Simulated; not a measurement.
# AlAs wire along [110], 24 atoms a period, H-terminated: bands by functional and under strain, part 3 of 4

Aim: is the AlAs wire along [110], 24 atoms a period, H-terminated a metal or a semiconductor?

DFT PBE, plane waves, PAW; relaxation of a wire's period; PAW set soft_1 (the session's first sound run).

So far, band gap (eV): step 3 (the perfect wire, PBE) 0.739; step 4 (another level of theory, HSE06 PBE) 1.57.

## 5. Strain along the wire, period over the relaxed period 0.94, k-mesh 1×1×16

This step: DFT PBE, plane waves, PAW; relaxation at a fixed period; PAW set soft_1.

The period is set to 0.94 times the relaxed one and the atoms relax within it: strain changes bond lengths and angles, which shifts the bands against each other. Against the first PBE run of this kind, the mesh along the wire has 16 points against 20.

The cell differs from the one that the last finished run ended in (c 4.161 → 3.911 Å).

Input file input.yaml:

```yaml
crystal:
  lattice:
    - [21.494, 0.0, 0.0]
    - [0.0, 19.493, 0.0]
    - [0.0, 0.0, 3.9111537357]
  atoms:
    - { symbol: H, position: [0.143629568, 0.408259572, 0.0] }
    - { symbol: Al, position: [0.201273506, 0.460073736, 0.0] }
    - { symbol: As, position: [0.399340384, 0.339735376, 0.0] }
    - { symbol: H, position: [0.42964887, 0.162599888, 0.0] }
    - { symbol: Al, position: [0.463482104, 0.235149394, 0.0] }
    - { symbol: Al, position: [0.46520846, 0.441925602, 0.0] }
    - { symbol: As, position: [0.663315882, 0.350112849, 0.0] }
    - { symbol: H, position: [0.706572875, 0.288189174, 0.0] }
    - { symbol: Al, position: [0.726473345, 0.456127951, 0.0] }
    - { symbol: H, position: [0.231425509, 0.649128091, 0.229324546] }
    - { symbol: H, position: [0.783173686, 0.645953171, 0.310029516] }
    - { symbol: As, position: [0.27854743, 0.649726633, 0.5] }
    - { symbol: As, position: [0.26590502, 0.439516879, 0.5] }
    - { symbol: H, position: [0.295138398, 0.265054516, 0.5] }
    - { symbol: H, position: [0.287342804, 0.828795884, 0.5] }
    - { symbol: Al, position: [0.332001105, 0.335982405, 0.5] }
    - { symbol: Al, position: [0.336123361, 0.535959955, 0.5] }
    - { symbol: Al, position: [0.332400525, 0.764213435, 0.5] }
    - { symbol: As, position: [0.530064993, 0.243195868, 0.5] }
    - { symbol: As, position: [0.532724599, 0.656104822, 0.5] }
    - { symbol: As, position: [0.531489831, 0.447574419, 0.5] }
    - { symbol: H, position: [0.558590239, 0.829293254, 0.5] }
    - { symbol: H, position: [0.574967797, 0.1826878, 0.5] }
    - { symbol: Al, position: [0.596749402, 0.344857477, 0.5] }
    - { symbol: Al, position: [0.597775791, 0.551661024, 0.5] }
    - { symbol: Al, position: [0.60014654, 0.7613221, 0.5] }
    - { symbol: As, position: [0.791896017, 0.458490982, 0.5] }
    - { symbol: H, position: [0.843724513, 0.405577391, 0.5] }
    - { symbol: H, position: [0.830306588, 0.523621624, 0.5] }
    - { symbol: H, position: [0.783173686, 0.645953171, 0.689970484] }
    - { symbol: H, position: [0.231425509, 0.649128091, 0.770675454] }
    - { symbol: H, position: [0.187906438, 0.541590111, 0.0] }
    - { symbol: As, position: [0.400902967, 0.547864211, 0.0] }
    - { symbol: As, position: [0.396570637, 0.751395383, 0.0] }
    - { symbol: H, position: [0.438348055, 0.81435744, 0.0] }
    - { symbol: Al, position: [0.468514713, 0.650571128, 0.0] }
    - { symbol: As, position: [0.662435879, 0.557381821, 0.0] }
    - { symbol: As, position: [0.664795001, 0.749926757, 0.0] }
    - { symbol: H, position: [0.702170901, 0.816428462, 0.0] }
    - { symbol: Al, position: [0.742757041, 0.653894877, 0.0] }
kpoints:
  mp_grid: { grid: [1, 1, 16] }
  band_path: { path: ["Γ", Z], npoints: 90 }
scf:
  occupations: { method: fermi_dirac, width: 0.05 }
hamiltonian:
  xc: pbe
  pseudopotentials: { kind: paw, paw: { folder: soft_1 } }
relax:
  max_steps: 40
  f_tol: 0.02
output:
  stress: true
```

Launch:

```console
$ dft run input.yaml --threads 4 --pin off --max-ram 16384MiB --backend cpu --events-out ev --progress --plain --runs-dir out
```

Numbers of over 12 decimals in the logs are rounded to 6 here.

The log of the run:

```text
Warning: output.stress: scf.convergence.dr2_threshold = 1e-7 eV (the SCF's general default) is looser than the 4e-9 eV advised for a printed stress (1e-10 eV for each atom of the cell: 40). What an SCF threshold leaves in a stress goes as its square root, and in the free energy as the threshold itself, and one threshold admits the most on a small cell: [figures from the program's tests cut] Every solve of this run an [...]
[...]
Crystal: 40 atoms, lattice volume = 1638.705 Å³
Basis set: ecut = 420 eV, 32083 PW (Γ), exchange–correlation on 288×270×54 points (8 copies of the dense FFT grid, shifted against one another)
Bands: 156, of which v1, the nominal top of the filled ones, is band 116 counted from 1 (115 counted from 0)
Symmetry: 2 space group operations
[...]
k-points: 9 of 16
[...]
SCF iter   1: F=—  HF=-64989.316559 eV  |F-HF|=—  |Δ(HF+E_count)|=         —  Δρ=3.73e-2  dr2=2.63e1  ethr=3.10e-3  ⟨swp⟩=7.0  Hψ=6256  notcnv=0  defer=26
[...]
SCF iter   9: F=-64981.069707 eV  HF=-64981.069704 eV  |F-HF|=2.67e-6  |Δ(HF+E_count)|=   1.66e-5  Δρ=1.34e-5  dr2=4.39e-6  ethr=4.31e-9  ⟨swp⟩=4.6  Hψ=4029  notcnv=0
SCF 1 converged in 9 iterations: F = -64981.069707 eV  dr2 = 4.39e-6
[...]
relax step   1: F+E_penalty+E_count = -64981.06970693 eV  Δ(F+E_penalty+E_count) = +0.000e0 eV  max|allowed force component| = 9.999e-1 eV/Å  Δτ_max = 0.0000 Å  (9 SCF iters, dr2 threshold 1.00e-5 eV, accepted)
[...]
SCF iter   7: F=-64981.456480 eV  HF=-64981.456482 eV  |F-HF|=1.53e-6  |Δ(HF+E_count)|=   2.10e-7  Δρ=1.54e-5  dr2=8.12e-6  ethr=2.69e-8  ⟨swp⟩=4.0  Hψ=3919  notcnv=0
SCF 2 converged in 7 iterations: F = -64981.456480 eV  dr2 = 8.12e-6
relax step   2: F+E_penalty+E_count = -64981.45648027 eV  Δ(F+E_penalty+E_count) = -3.868e-1 eV  max|allowed force component| = 4.040e-1 eV/Å  Δτ_max = 0.1903 Å  (7 SCF iters, dr2 threshold 6.25e-5 eV, accepted)
SCF iter   1: F=—  HF=-64981.478901 eV  |F-HF|=—  |Δ(HF+E_count)|=         —  Δρ=1.79e-3  dr2=4.37e-2  ethr=1.94e-4  ⟨swp⟩=3.1  Hψ=2441  notcnv=0  defer=237
[...]
SCF iter   6: F=-64981.470430 eV  HF=-64981.470432 eV  |F-HF|=1.62e-6  |Δ(HF+E_count)|=   7.26e-7  Δρ=8.56e-6  dr2=3.53e-6  ethr=4.40e-9  ⟨swp⟩=4.0  Hψ=3915  notcnv=0
SCF 3 converged in 6 iterations: F = -64981.470430 eV  dr2 = 3.53e-6
relax step   3: F+E_penalty+E_count = -64981.47043015 eV  Δ(F+E_penalty+E_count) = -1.395e-2 eV  max|allowed force component| = 4.722e-2 eV/Å  Δτ_max = 0.0475 Å  (6 SCF iters, dr2 threshold 1.02e-5 eV, accepted)
SCF iter   1: F=—  HF=-64981.471790 eV  |F-HF|=—  |Δ(HF+E_count)|=         —  Δρ=4.15e-4  dr2=2.33e-3  ethr=1.14e-5  ⟨swp⟩=2.2  Hψ=2325  notcnv=0  defer=227
[...]
SCF iter   7: F=-64981.471598 eV  HF=-64981.471598 eV  |F-HF|=2.45e-9  |Δ(HF+E_count)|=   2.78e-8  Δρ=5.86e-7  dr2=1.45e-8  ethr=4.31e-11  ⟨swp⟩=4.3  Hψ=3834  notcnv=0
SCF 4 converged in 7 iterations: F = -64981.471598 eV  dr2 = 1.45e-8
relax step   4: F+E_penalty+E_count = -64981.47159828 eV  Δ(F+E_penalty+E_count) = -1.168e-3 eV  max|allowed force component| = 1.691e-2 eV/Å  Δτ_max = 0.0137 Å  (7 SCF iters, accepted)
[...]
the band table was solved once a step of the walk had ended and its energy, with any forces and stress, was formed, with the checks that follow a solve (7747 applications of the Hamiltonian). They found nothing against the state; the energy, forces and stress were not computed again (output.eigenvalues in the input reference)
[...]
SCF converged after 7 iterations
Free energy (F): -64981.471598 eV
[...]
Internal energy: -64981.469496 eV  (E = F + TS)
E sigma→0 (E₀):  -64981.470547 eV
Entropy (-TS):   -0.002102 eV (-0.053 meV/atom)
Fermi energy:    0.292612 eV
[...]
--- Forces (eV/Å), atoms counted from 1 ---
  atom   1  H      0.00119206    -0.00462002    -0.00000000
  atom   2  Al     0.00118768    -0.00243458    -0.00000000
  atom   3  As    -0.00704993     0.00016722     0.00000000
  atom   4  H      0.00059337    -0.00168293    -0.00000000
  atom   5  Al    -0.00008352     0.00515787     0.00000000
  atom   6  Al     0.00378000     0.00455304    -0.00000000
  atom   7  As    -0.00293813    -0.00324462     0.00000000
  atom   8  H     -0.00037412    -0.00386033     0.00000000
  atom   9  Al     0.00577660     0.00014116    -0.00000000
  atom  10  H      0.00554047    -0.00331081     0.00911434
  atom  11  H     -0.00150392     0.00104926    -0.00682684
  atom  12  As    -0.01691471     0.00425861     0.00000000
  atom  13  As    -0.00331924     0.00859620     0.00000000
  atom  14  H     -0.00025402     0.00036470     0.00000000
  atom  15  H     -0.00099587     0.00036277     0.00000000
  atom  16  Al     0.00480054     0.00003097    -0.00000000
  atom  17  Al     0.00886417     0.00120796    -0.00000000
  atom  18  Al    -0.00133811    -0.00295296     0.00000000
  atom  19  As     0.00179118    -0.00008515    -0.00000000
  atom  20  As    -0.00583763    -0.00138069     0.00000000
  atom  21  As    -0.00400605    -0.00106433     0.00000000
  atom  22  H      0.00056099     0.00185763    -0.00000000
  atom  23  H     -0.00353954    -0.00451877     0.00000000
  atom  24  Al     0.00723872     0.00022650    -0.00000000
  atom  25  Al     0.00181007    -0.00150074    -0.00000000
  atom  26  Al    -0.00082757    -0.00548945     0.00000000
  atom  27  As    -0.00356230    -0.00221216     0.00000000
  atom  28  H      0.00223438     0.00012302    -0.00000000
  atom  29  H     -0.00109080     0.00247406     0.00000000
  atom  30  H     -0.00150392     0.00104926     0.00682684
  atom  31  H      0.00554047    -0.00331081    -0.00911434
  atom  32  H     -0.00364356     0.00137382     0.00000000
  atom  33  As    -0.00233250     0.00083015     0.00000000
  atom  34  As     0.00444630     0.00115830    -0.00000000
  atom  35  H     -0.00337675     0.00117680     0.00000000
  atom  36  Al     0.00834359     0.00163811    -0.00000000
  atom  37  As    -0.00245791     0.00198440     0.00000000
  atom  38  As     0.00297526     0.00144312    -0.00000000
  atom  39  H     -0.00105306     0.00222846     0.00000000
  atom  40  Al     0.00133481    -0.00178044    -0.00000000
  max |Σ_I F_I| component: 7.48e-6 eV/Å
--- Stress (GPa, compression-positive) ---
       -0.037696      -0.002063      -0.000000
       -0.002060       0.002530       0.000000
       -0.000000       0.000000       2.306926
  P = ⅓ Tr σ = 0.7573 GPa (7.573 kbar)
--- Band table (eV; the first three rows and the last of 9) ---
  k-point 0: bands = [... 112 lower, -1.5213, -1.2731, -0.7216, 0.1180, 0.6558, 0.7324, 1.0330, 1.1195, ... 36 higher]
  k-point 1: bands = [... 112 lower, -1.5953, -1.4223, -0.9077, -0.0473, 0.8349, 0.8678, 1.1577, 1.2475, ... 36 higher]
  k-point 2: bands = [... 112 lower, -1.7641, -1.5661, -1.2992, -0.4482, 1.0546, 1.1327, 1.3443, 1.4796, ... 36 higher]
  k-point 8: bands = [... 112 lower, -2.3540, -2.2644, -2.2055, -2.1643, 0.5006, 0.7096, 0.9822, 1.0773, ... 36 higher]
--- Relaxed structure (4 steps of the walk, 4 accepted, 0 SCFs on fresh bases) ---
  F+E_penalty+E_count = -64981.47159828 eV   max|allowed force component| = 1.691e-2 eV/Å
  atoms:
    - { symbol: H, position: [0.134882, 0.409117, 5.41915336201695e-18] }
    - { symbol: Al, position: [0.192373, 0.461167, 5.512533471100396e-18] }
    - { symbol: As, position: [0.398149, 0.339107, 8.088067734977293e-19] }
    - { symbol: H, position: [0.426224, 0.162110, 2.171496415170794e-18] }
    - { symbol: Al, position: [0.461204, 0.233980, 1.471871870540924e-18] }
    - { symbol: Al, position: [0.463512, 0.441323, 1.1167926677384208e-18] }
    - { symbol: As, position: [0.669176, 0.350168, -3.493897593882462e-18] }
    - { symbol: H, position: [0.711652, 0.287739, -3.017424592425182e-18] }
    - { symbol: Al, position: [0.731626, 0.456164, -3.061723125656766e-18] }
    - { symbol: H, position: [0.225682, 0.648599, 0.216515] }
    - { symbol: H, position: [0.790904, 0.646019, 0.314008] }
    - { symbol: As, position: [0.273497, 0.649660, 0.500000] }
    - { symbol: As, position: [0.261380, 0.439271, 0.500000] }
    - { symbol: H, position: [0.288500, 0.265068, 0.500000] }
    - { symbol: H, position: [0.281203, 0.828707, 0.500000] }
    - { symbol: Al, position: [0.326533, 0.335223, 0.500000] }
    - { symbol: Al, position: [0.330936, 0.535796, 0.500000] }
    - { symbol: Al, position: [0.326847, 0.764613, 0.500000] }
    - { symbol: As, position: [0.532126, 0.242697, 0.500000] }
    - { symbol: As, position: [0.535484, 0.656243, 0.500000] }
    - { symbol: As, position: [0.534056, 0.447138, 0.500000] }
    - { symbol: H, position: [0.558647, 0.829409, 0.500000] }
    - { symbol: H, position: [0.575656, 0.181121, 0.500000] }
    - { symbol: Al, position: [0.598448, 0.344207, 0.500000] }
    - { symbol: Al, position: [0.599618, 0.551447, 0.500000] }
    - { symbol: Al, position: [0.601423, 0.762412, 0.500000] }
    - { symbol: As, position: [0.801300, 0.459050, 0.500000] }
    - { symbol: H, position: [0.852443, 0.405654, 0.500000] }
    - { symbol: H, position: [0.838611, 0.524760, 0.500000] }
    - { symbol: H, position: [0.790904, 0.646019, 0.685992] }
    - { symbol: H, position: [0.225682, 0.648599, 0.783485] }
    - { symbol: H, position: [0.178131, 0.542611, 6.046156279269181e-18] }
    - { symbol: As, position: [0.400113, 0.547471, 5.636918296413548e-19] }
    - { symbol: As, position: [0.395290, 0.751022, 8.631137189275537e-19] }
    - { symbol: H, position: [0.435875, 0.814840, 1.590989967364345e-18] }
    - { symbol: Al, position: [0.466988, 0.650286, 1.013132500851492e-18] }
    - { symbol: As, position: [0.668580, 0.557820, -3.667083016918049e-18] }
    - { symbol: As, position: [0.670366, 0.750502, -3.317141391583609e-18] }
    - { symbol: H, position: [0.706599, 0.817647, -2.619688506964704e-18] }
    - { symbol: Al, position: [0.747823, 0.654598, -3.009171917200194e-18] }
```

The job ended after 17 min (4 threads of Arm Neoverse V1, shared host; peak memory 13 GiB).

Relaxation path:

| step | energy less that of the first step (eV) | largest force component (eV/Å) |
| --- | --- | --- |
| 1 | 0.0000 | 0.9999 |
| 2 | -0.3868 | 0.4040 |
| 3 | -0.4007 | 0.0472 |
| 4 | -0.4019 | 0.0169 |

Forces are held to the 2 operations that the run works with; a distortion that breaks them can't arise in this run.

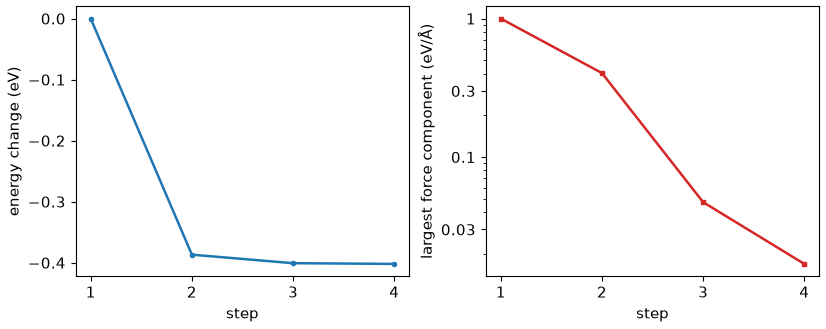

Energy and largest force along the relaxation.

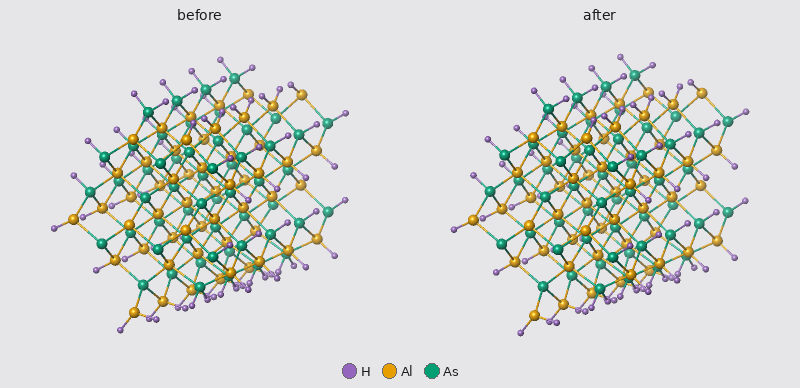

Before and after, at one scale.

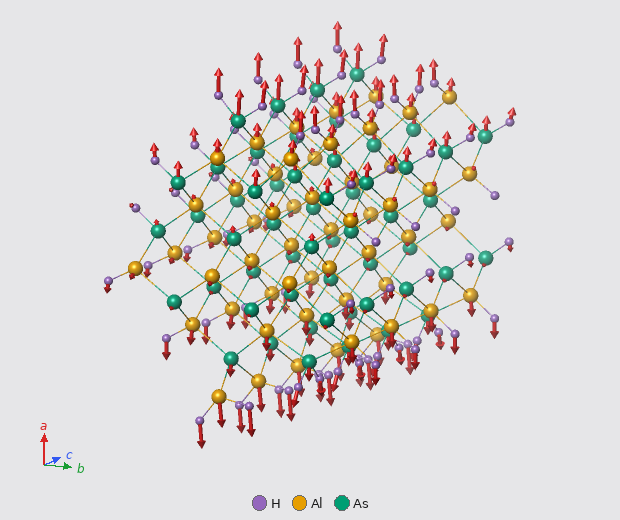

Displacements in the relaxation, exaggerated; the longest in the cell stands for 0.21 Å. 1×1×4 cells are drawn. Some periodic images of atoms are drawn too.

The atoms that moved most (Å):

| atom | dx | dy | dz | length |
| --- | --- | --- | --- | --- |
| H32 | -0.210 | 0.020 | 0.000 | 0.211 |
| As27 | 0.202 | 0.011 | 0.000 | 0.202 |
| Al2 | -0.191 | 0.021 | 0.000 | 0.192 |
| H1 | -0.188 | 0.017 | 0.000 | 0.189 |
| H28 | 0.187 | 0.001 | 0.000 | 0.187 |
| H29 | 0.178 | 0.022 | 0.000 | 0.180 |
| H11 | 0.166 | 0.001 | 0.016 | 0.167 |
| H30 | 0.166 | 0.001 | -0.016 | 0.167 |

Final coordinates:

```cif
data_structure
_symmetry_space_group_name_H-M 'P 1'
_symmetry_Int_Tables_number 1
_cell_length_a 21.4940
_cell_length_b 19.4930
_cell_length_c 3.9112
_cell_angle_alpha 90.000
_cell_angle_beta 90.000
_cell_angle_gamma 90.000
_cell_volume 1638.71
loop_
_atom_site_label
_atom_site_type_symbol
_atom_site_fract_x
_atom_site_fract_y
_atom_site_fract_z
_atom_site_occupancy
H1 H 0.13488 0.40912 0.00000 1
Al2 Al 0.19237 0.46117 0.00000 1
As3 As 0.39815 0.33911 0.00000 1
H4 H 0.42622 0.16211 0.00000 1
Al5 Al 0.46120 0.23398 0.00000 1
Al6 Al 0.46351 0.44132 0.00000 1
As7 As 0.66918 0.35017 0.00000 1
H8 H 0.71165 0.28774 0.00000 1
Al9 Al 0.73163 0.45616 0.00000 1
H10 H 0.22568 0.64860 0.21652 1
H11 H 0.79090 0.64602 0.31401 1
As12 As 0.27350 0.64966 0.50000 1
As13 As 0.26138 0.43927 0.50000 1
H14 H 0.28850 0.26507 0.50000 1
H15 H 0.28120 0.82871 0.50000 1
Al16 Al 0.32653 0.33522 0.50000 1
Al17 Al 0.33094 0.53580 0.50000 1
Al18 Al 0.32685 0.76461 0.50000 1
As19 As 0.53213 0.24270 0.50000 1
As20 As 0.53548 0.65624 0.50000 1
As21 As 0.53406 0.44714 0.50000 1
H22 H 0.55865 0.82941 0.50000 1
H23 H 0.57566 0.18112 0.50000 1
Al24 Al 0.59845 0.34421 0.50000 1
Al25 Al 0.59962 0.55145 0.50000 1
Al26 Al 0.60142 0.76241 0.50000 1
As27 As 0.80130 0.45905 0.50000 1
H28 H 0.85244 0.40565 0.50000 1
H29 H 0.83861 0.52476 0.50000 1
H30 H 0.79090 0.64602 0.68599 1
H31 H 0.22568 0.64860 0.78348 1
H32 H 0.17813 0.54261 0.00000 1
As33 As 0.40011 0.54747 0.00000 1
As34 As 0.39529 0.75102 0.00000 1
H35 H 0.43587 0.81484 0.00000 1
Al36 Al 0.46699 0.65029 0.00000 1
As37 As 0.66858 0.55782 0.00000 1
As38 As 0.67037 0.75050 0.00000 1
H39 H 0.70660 0.81765 0.00000 1
Al40 Al 0.74782 0.65460 0.00000 1
```

Numbers from this step:

| Quantity | Value |
| --- | --- |
| energy at zero smearing | -64981.4705 eV |
| band gap | 0.3826 eV |

Electronic bands along the path, in eV, zero at the Fermi level; v1 is the highest filled band, c1 the lowest empty one:

| point | v4 | v3 | v2 | v1 | c1 | c2 | c3 | c4 |
| --- | --- | --- | --- | --- | --- | --- | --- | --- |
| Γ | -1.81 | -1.57 | -1.01 | -0.17 | 0.36 | 0.44 | 0.74 | 0.83 |
| Z | -2.65 | -2.56 | -2.50 | -2.46 | 0.21 | 0.42 | 0.69 | 0.78 |

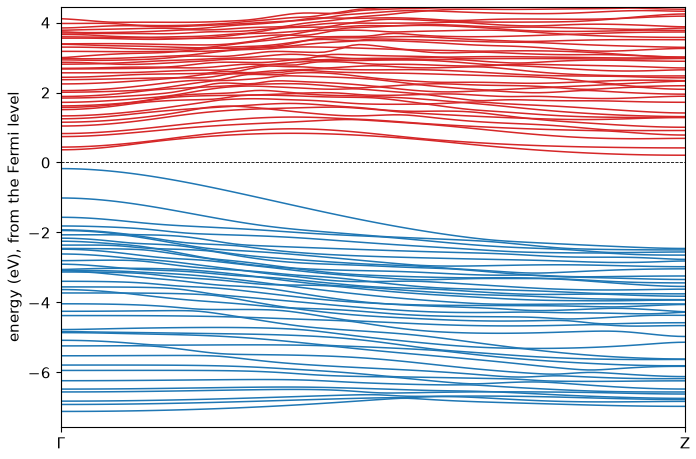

Electronic bands along the path; lines of filled and empty bands in two colours.

The gap is 0.383 eV, against 0.739 eV under PBE at the relaxed period.

[end of part 3 of 4]

[Logs are printed without paths, hosts, clocks, repeated set-up lines and the standing remarks that a program may print on its own settings, such as how far it seeks lower states.]

[Hosts, paths, dates, database ids (printed as entryN), source tags and the programs' standing remarks are cut or masked in the printed files.]
